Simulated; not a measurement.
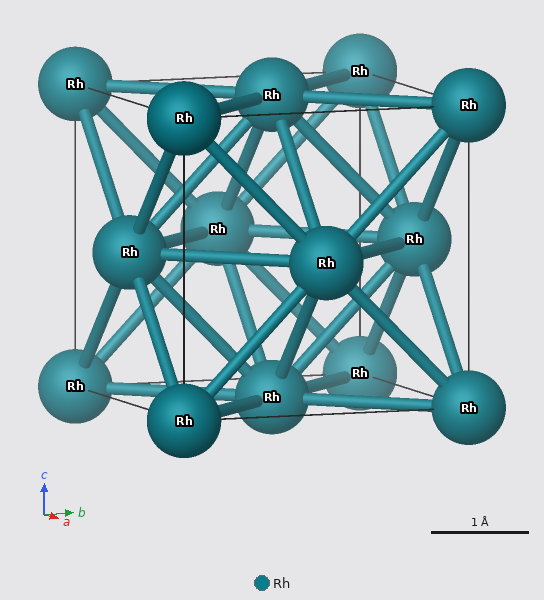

The input geometry (ball-and-stick view of the cell 4 times as large as that of the calculation, set on its symmetry axes, seen slightly off an axis). An atom can appear more than once, as a periodic image. Near neighbours in the periodic cell (some may lie outside the picture): Rh has 12 Rh at 2.24 Å.

## Rh: single-point calculation

- system: Rh (Fm-3m, 1 atom in the cell)
- method: DFT, LDA, plane waves, PAW

Input file:
```yaml
crystal:
  lattice:
    - [0.0, 1.5829793114, 1.5829793114]
    - [1.5829793114, 0.0, 1.5829793114]
    - [1.5829793114, 1.5829793114, 0.0]
  atoms:
    - { symbol: Rh, position: [0.0, 0.0, 0.0], spin: 2.0 }
kpoints:
  mp_grid: { grid: [17, 17, 17] }
scf:
  occupations: { method: fermi_dirac, width: 0.05 }
  max_iter: 80
hamiltonian:
  xc: lda
  pseudopotentials: { kind: paw }
output:
  forces: true
  stress: true
  eigenvalues: true
  populations: true
```

Run as:
```bash
dft run input.yaml --threads 1 --pin off --max-ram 2048MiB --backend cpu --events-out ev --progress --plain --runs-dir out
```

Output:
```
Error: inconsistent input (magnetization.spin_polarized): false but per-atom `spin:`, `per_species`, `initial_magnetization`, `magnetic_field`, or `spin_locking` is set
```

What the run reported:

```csv
quantity,value
outcome,refused by the program
space group (tolerance 0.01 Å),Fm-3m (225)
hardware,"1 thread of Intel Xeon (Granite Rapids), 32 GiB of memory available, shared host"
```

Diagnosis:

This input holds a deliberate fault: a moment without spin polarisation (`magnetization` and `crystal.atoms[0].spin`). The program refused the input: “inconsistent input (magnetization.spin_polarized): false but per-atom `spin:`, `per_species`, `initial_magnetization`, `magnetic_field`, or `spin_locking` is set”

Cost: the run behind this lasted 0.03 s of wall time on one thread of Intel Xeon 6975P-C (Granite Rapids). The machine was shared with other jobs. The program was a development build.
